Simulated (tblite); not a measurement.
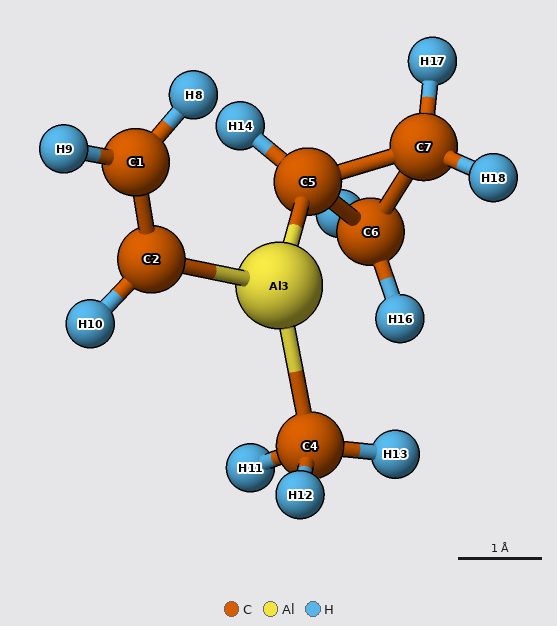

*The input geometry (ball-and-stick view, seen at a tilt; atoms are numbered from 1 in the order of the input). Sticks mark near contacts.*

Bond lengths as drawn: Al–C 1.96 to 2.02 Å, C–C 1.36 to 1.53 Å and C–H 1.08 to 1.13 Å.

**C6H11Al: geometry relaxation**

The run: geometry relaxation of C6H11Al, SMILES C=[CH][Al]([CH3])[CH]1CC1. Method and program: GFN2-xTB geometry optimisation, gas phase (tblite 0.8.0).

It belongs to a series of runs on one base structure; here: H on Al replaced by cPr.

### Input file
```
{"job": {"kind": "relax", "xc": "GFN2-xTB", "basis": "xTB"}, "charge": 0, "multiplicity": 1}
C      3.070000    -0.552900     0.824700
C      2.357300     0.432900     0.223100
Al     0.404300     0.502800     0.301600
C     -0.387900     2.301600    -0.146300
C     -0.634100    -1.082700    -0.327100
C     -2.042000    -0.764500    -0.842000
C     -1.854900    -1.528300     0.426700
H      2.587500    -1.347600     1.378100
H      4.167100    -0.576700     0.777000
H      2.917300     1.208100    -0.301800
H     -0.361700     2.345800    -1.248300
H      0.199800     3.103800     0.331600
H     -1.460000     2.330400     0.183200
H     -0.101100    -1.839500    -0.937000
H     -2.351400    -1.235200    -1.765100
H     -2.332200     0.318300    -0.682700
H     -2.027000    -2.624600     0.436600
H     -2.159700    -0.985400     1.356000
```

The first line tells a small driver script what to run in tblite; the rest is the geometry in Å.

Machine: 1 CPU thread, shared host.

Launch command:
```bash
OMP_NUM_THREADS=1 python <driver script> task.json out
```

### The program's output
```
step      E/eV     max force
  0    -527.56591    1.677
  1    -527.72028    1.166
  2    -527.82308    0.884
  3    -527.88414    0.664
  4    -527.91105    0.427
  5    -527.93326    0.324
  6    -527.95079    0.360
  7    -527.96488    0.290
  8    -527.97754    0.261
  9    -527.98805    0.252
 10    -527.99664    0.249
 11    -528.00335    0.222
 12    -528.00946    0.226
 13    -528.01483    0.179
 14    -528.01857    0.141
 15    -528.02153    0.117
 16    -528.02488    0.159
 17    -528.02903    0.198
 18    -528.03340    0.182
 19    -528.03696    0.170
 20    -528.03983    0.122
 21    -528.04305    0.200
 22    -528.04707    0.215
 23    -528.05082    0.173
 24    -528.05351    0.137
 25    -528.05549    0.130
 26    -528.05750    0.118
 27    -528.05967    0.112
 28    -528.06138    0.083
 29    -528.06255    0.080
 30    -528.06380    0.104
 31    -528.06560    0.135
 32    -528.06813    0.169
 33    -528.07124    0.158
 34    -528.07465    0.144
 35    -528.07812    0.158
 36    -528.08145    0.171
 37    -528.08399    0.111
 38    -528.08583    0.090
 39    -528.08724    0.096
 40    -528.08866    0.092
 41    -528.08993    0.079
 42    -528.09079    0.069
 43    -528.09149    0.076
 44    -528.09236    0.069
 45    -528.09344    0.085
 46    -528.09456    0.081
 47    -528.09548    0.074
 48    -528.09625    0.074
 49    -528.09714    0.078
 50    -528.09821    0.106
 51    -528.09924    0.073
 52    -528.10009    0.059
 53    -528.10058    0.055
 54    -528.10117    0.060
 55    -528.10205    0.075
 56    -528.10294    0.075
 57    -528.10353    0.055
 58    -528.10381    0.037
 59    -528.10397    0.036
 60    -528.10418    0.045
 61    -528.10447    0.064
 62    -528.10486    0.074
 63    -528.10535    0.068
 64    -528.10591    0.070
 65    -528.10659    0.071
 66    -528.10744    0.083
 67    -528.10841    0.088
 68    -528.10933    0.075
 69    -528.11012    0.075
 70    -528.11099    0.072
 71    -528.11201    0.093
 72    -528.11319    0.109
 73    -528.11438    0.081
 74    -528.11525    0.058
 75    -528.11570    0.043
 76    -528.11607    0.040
 77    -528.11622    0.039
 78    -528.11637    0.030
 79    -528.11652    0.027
 80    -528.11667    0.026
 81    -528.11678    0.029
 82    -528.11690    0.033
 83    -528.11701    0.030
 84    -528.11713    0.024
 85    -528.11723    0.030
 86    -528.11731    0.022
 87    -528.11736    0.018
 88    -528.11740    0.018
 89    -528.11746    0.024
 90    -528.11754    0.023
 91    -528.11766    0.031
 92    -528.11779    0.034
 93    -528.11792    0.030
 94    -528.11804    0.033
 95    -528.11814    0.024
 96    -528.11819    0.014
 97    -528.11821    0.011
 98    -528.11823    0.011
 99    -528.11824    0.012
100    -528.11827    0.019
101    -528.11829    0.019
102    -528.11831    0.014
103    -528.11832    0.009
```

### Trajectory as extended XYZ (Å, eV, eV/Å), 6 of the 104 frames kept, from step=0 to step=103
```
18
Properties=species:S:1:pos:R:3:forces:R:3 step=0 energy=-527.56591
C     3.0700   -0.5529    0.8247    0.0050   1.0530  -0.6510
C     2.3573    0.4329    0.2231    0.8250  -1.0280   1.0370
Al    0.4043    0.5028    0.3016   -0.2070   0.3120  -1.3740
C    -0.3879    2.3016   -0.1463   -0.4360  -0.7190   0.7290
C    -0.6341   -1.0827   -0.3271    0.3210   0.3440  -0.0660
C    -2.0420   -0.7645   -0.8420    0.4880   1.1330   0.6040
C    -1.8549   -1.5283    0.4267   -0.5700  -0.7180   0.2940
H     2.5875   -1.3476    1.3781    0.0450   0.0470  -0.0630
H     4.1671   -0.5767    0.7770   -0.4550  -0.1570   0.0590
H     2.9173    1.2081   -0.3018    0.0470  -0.0640   0.0520
H    -0.3617    2.3458   -1.2483    0.0060   0.3190   0.5210
H     0.1998    3.1038    0.3316   -0.4670  -0.0240  -0.4580
H    -1.4600    2.3304    0.1832    0.7650   0.4560  -0.3020
H    -0.1011   -1.8395   -0.9370   -0.3910   0.1130   0.5200
H    -2.3514   -1.2352   -1.7651   -0.1690   0.1290   0.2420
H    -2.3322    0.3183   -0.6827    0.0100  -1.4020  -0.5160
H    -2.0270   -2.6246    0.4366   -0.2330   0.8920   0.1070
H    -2.1597   -0.9854    1.3560    0.4140  -0.6850  -0.7340
18
Properties=species:S:1:pos:R:3:forces:R:3 step=21 energy=-528.04305
C     3.1120   -0.5716    0.8321   -0.0180   0.0510  -0.0500
C     2.4321    0.4183    0.2482    0.0040  -0.0680  -0.0450
Al    0.4561    0.5464    0.0105    0.0050  -0.0310  -0.0280
C    -0.4137    2.3392   -0.1687    0.0010  -0.0220   0.0270
C    -0.6337   -1.0959   -0.3170    0.0230   0.0270  -0.0010
C    -2.0327   -0.8004   -0.8358    0.0290   0.0580  -0.0500
C    -1.8722   -1.5407    0.4380    0.1030  -0.0070   0.0740
H     2.6097   -1.4112    1.2976    0.0470   0.0700  -0.0480
H     4.1986   -0.5875    0.8723   -0.1240  -0.0580   0.0500
H     3.0479    1.2101   -0.1981   -0.0610   0.0170   0.0740
H    -0.4899    2.6377   -1.2204   -0.0170  -0.0180  -0.0270
H     0.1741    3.1227    0.3205    0.0320   0.0060   0.0420
H    -1.4295    2.4063    0.2386    0.0530  -0.0200   0.0110
H    -0.1478   -1.9198   -0.8497   -0.0120  -0.0170   0.0580
H    -2.4072   -1.3297   -1.6940   -0.0240  -0.1050  -0.1680
H    -2.3691    0.2260   -0.7884   -0.0950   0.0400   0.0360
H    -2.1029   -2.5987    0.4424    0.0090   0.0360   0.0100
H    -2.1406   -1.0453    1.3601    0.0460   0.0420   0.0360
18
Properties=species:S:1:pos:R:3:forces:R:3 step=41 energy=-528.08993
C     3.0228   -0.5867    0.7827    0.0090   0.0010   0.0060
C     2.4290    0.4536    0.1949    0.0040  -0.0680   0.0400
Al    0.4715    0.5534   -0.1250    0.0190   0.0210   0.0170
C    -0.3722    2.3559   -0.1377   -0.0410   0.0070   0.0240
C    -0.6226   -1.0857   -0.4177    0.0080  -0.0230   0.0310
C    -2.0533   -0.9018   -0.8907   -0.0240   0.0190   0.0210
C    -1.8024   -1.4588    0.4636    0.0140   0.0020   0.0260
H     2.4727   -1.4868    1.0280   -0.0020   0.0500  -0.0180
H     4.0747   -0.6049    1.0484   -0.0230  -0.0160  -0.0510
H     3.0648    1.3205   -0.0179   -0.0300  -0.0300   0.0350
H    -0.5604    2.7230   -1.1513   -0.0160   0.0280  -0.0360
H     0.2732    3.0981    0.3457    0.0150  -0.0180  -0.0120
H    -1.3347    2.3942    0.3830   -0.0240   0.0010   0.0010
H    -0.1497   -1.9624   -0.8669    0.0500  -0.0360   0.0150
H    -2.4305   -1.5600   -1.6592   -0.0310  -0.0270  -0.0240
H    -2.4509    0.1026   -0.9520    0.0040   0.0400  -0.0130
H    -2.0105   -2.5066    0.6371    0.0470   0.0100  -0.0310
H    -2.0303   -0.8413    1.3233    0.0220   0.0380  -0.0320
18
Properties=species:S:1:pos:R:3:forces:R:3 step=62 energy=-528.10486
C     2.9652   -0.6414    0.7408   -0.0040   0.0030   0.0020
C     2.3869    0.4615    0.2670   -0.0150   0.0210  -0.0020
Al    0.4504    0.5771   -0.1420   -0.0170   0.0720  -0.0040
C    -0.4176    2.3742   -0.1354    0.0090  -0.0030  -0.0120
C    -0.5770   -1.0925   -0.4711    0.0190   0.0050   0.0420
C    -2.0196   -0.9451   -0.9134    0.0080  -0.0070  -0.0160
C    -1.7291   -1.3887    0.4745   -0.0150   0.0060  -0.0110
H     2.3950   -1.5452    0.9031   -0.0080  -0.0330  -0.0230
H     4.0169   -0.7037    0.9905    0.0330  -0.0210   0.0130
H     3.0308    1.3370    0.1445    0.0240   0.0050   0.0010
H    -0.6441    2.7673   -1.1334   -0.0050  -0.0340   0.0200
H     0.2749    3.0904    0.3258   -0.0240  -0.0040  -0.0040
H    -1.3514    2.4300    0.4354    0.0140  -0.0130  -0.0180
H    -0.1010   -1.9969   -0.8567    0.0000   0.0000   0.0080
H    -2.4186   -1.6652   -1.6141   -0.0160  -0.0020   0.0100
H    -2.4138    0.0543   -1.0520   -0.0010   0.0070   0.0090
H    -1.9331   -2.4154    0.7447    0.0120  -0.0120  -0.0170
H    -1.9238   -0.6915    1.2801   -0.0130   0.0110   0.0040
18
Properties=species:S:1:pos:R:3:forces:R:3 step=82 energy=-528.11690
C     2.9398   -0.7150    0.6621   -0.0020  -0.0090   0.0070
C     2.4154    0.4663    0.3324    0.0180  -0.0020   0.0130
Al    0.4843    0.6380   -0.0922   -0.0010  -0.0090   0.0020
C    -0.4736    2.3838   -0.1543    0.0000   0.0100  -0.0050
C    -0.5301   -1.0430   -0.4093   -0.0050  -0.0020  -0.0090
C    -1.9584   -0.9286   -0.9063    0.0060   0.0030   0.0040
C    -1.7102   -1.3393    0.4995    0.0070  -0.0100   0.0080
H     2.3299   -1.6091    0.6971    0.0030   0.0280  -0.0180
H     3.9845   -0.8590    0.9139   -0.0140   0.0020  -0.0060
H     3.0988    1.3200    0.3301   -0.0110   0.0010  -0.0040
H    -0.7340    2.6846   -1.1755   -0.0050  -0.0020  -0.0070
H     0.1310    3.1981    0.2617   -0.0090  -0.0170   0.0090
H    -1.4157    2.3692    0.4067    0.0210   0.0110  -0.0040
H    -0.0338   -1.9501   -0.7618    0.0050   0.0000   0.0110
H    -2.3252   -1.6699   -1.6025    0.0030  -0.0010  -0.0050
H    -2.3657    0.0600   -1.0783    0.0040   0.0060   0.0080
H    -1.8978   -2.3663    0.7795   -0.0200  -0.0110   0.0020
H    -1.9481   -0.6333    1.2857    0.0000   0.0040  -0.0060
18
Properties=species:S:1:pos:R:3:forces:R:3 step=103 energy=-528.11832
C     2.9302   -0.7107    0.6383    0.0050   0.0000   0.0020
C     2.4142    0.4842    0.3481   -0.0010  -0.0040   0.0010
Al    0.4829    0.6348   -0.0799    0.0030   0.0040   0.0050
C    -0.4767    2.3787   -0.1648    0.0000  -0.0020   0.0000
C    -0.5203   -1.0565   -0.3822    0.0010   0.0030  -0.0010
C    -1.9397   -0.9237   -0.9004    0.0010  -0.0030  -0.0020
C    -1.7168   -1.3450    0.5067   -0.0020   0.0020  -0.0010
H     2.3110   -1.5982    0.6373    0.0020  -0.0030  -0.0050
H     3.9719   -0.8723    0.8887    0.0080  -0.0030   0.0020
H     3.0983    1.3358    0.3749   -0.0070   0.0050  -0.0010
H    -0.7355    2.6754   -1.1876    0.0030   0.0020   0.0010
H     0.1338    3.1894    0.2493    0.0010  -0.0010  -0.0050
H    -1.4172    2.3753    0.3977   -0.0050   0.0040   0.0010
H    -0.0260   -1.9665   -0.7293   -0.0030   0.0000  -0.0020
H    -2.3053   -1.6555   -1.6072    0.0000  -0.0010   0.0000
H    -2.3315    0.0719   -1.0707    0.0000  -0.0040   0.0020
H    -1.9234   -2.3712    0.7775   -0.0020   0.0000   0.0010
H    -1.9585   -0.6395    1.2920   -0.0040   0.0010   0.0020
```

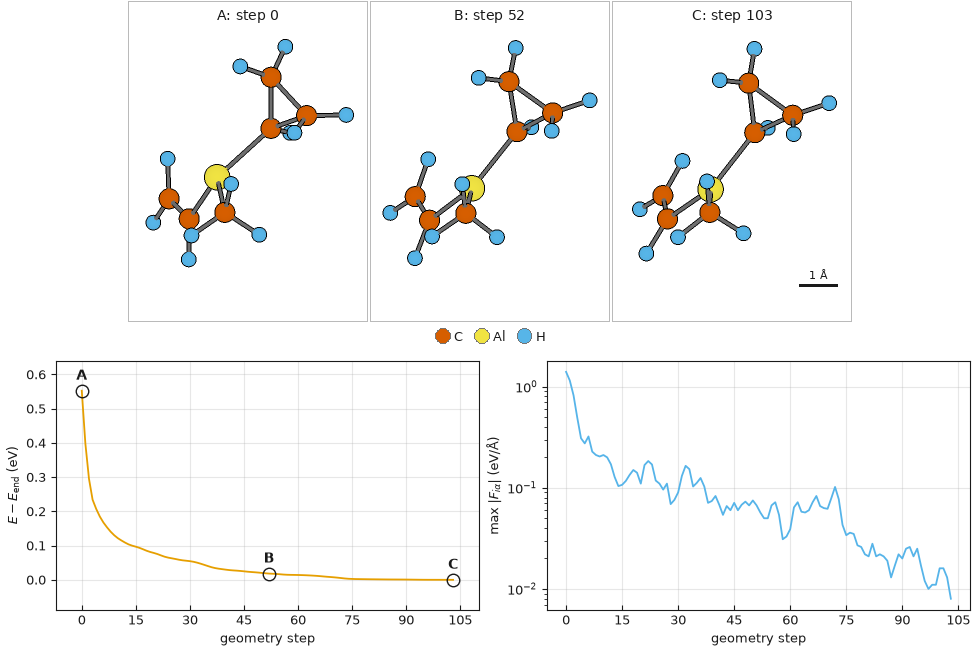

*Frames of the relaxation (ball-and-stick view, seen at a tilt) above the curves, on which the letters mark them (steps are counted from 0).*

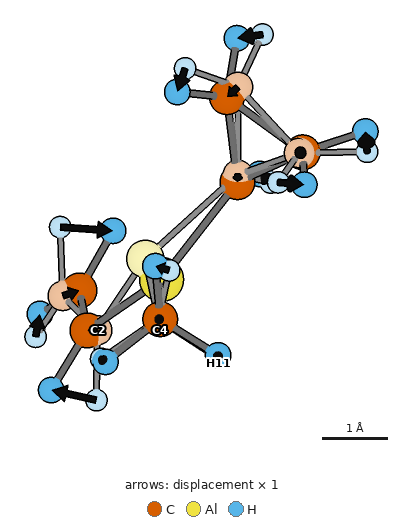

*Start (faint) and end (solid) with the displacements as black arrows, at true length (ball-and-stick view, seen at a tilt). The two geometries are laid on each other by the best rigid fit.*

H8 moves most after the best rigid fit: 0.83 Å. Largest moves by element: H 0.83 Å, Al 0.41 Å, C 0.28 Å. Among the contacts that change: C6–H16 1.132 → 1.083 Å, C7–H18 1.119 → 1.083 Å, C7–H17 1.110 → 1.081 Å, C2–Al3 1.956 → 1.984 Å. Among the angles that change: Al3–C4–H11 104.4° → 113.0°, C2–Al3–C4 114.5° → 123.0°, H11–C4–H12 113.0° → 106.5°. After 103 geometry steps the energy has fallen by 0.552 eV. The largest force component goes from 1.4 to 0.008 eV/Å. (Atoms are counted from 1 in the order of the input.)

### Summary

| quantity | value |
| --- | --- |
| outcome | converged |
| total energy | −528.1183 eV |
| wall time | 1.2 s |
| peak memory | 0.18 GiB |

Hardware used: one thread of Arm Neoverse N1. The machine was shared with other jobs.
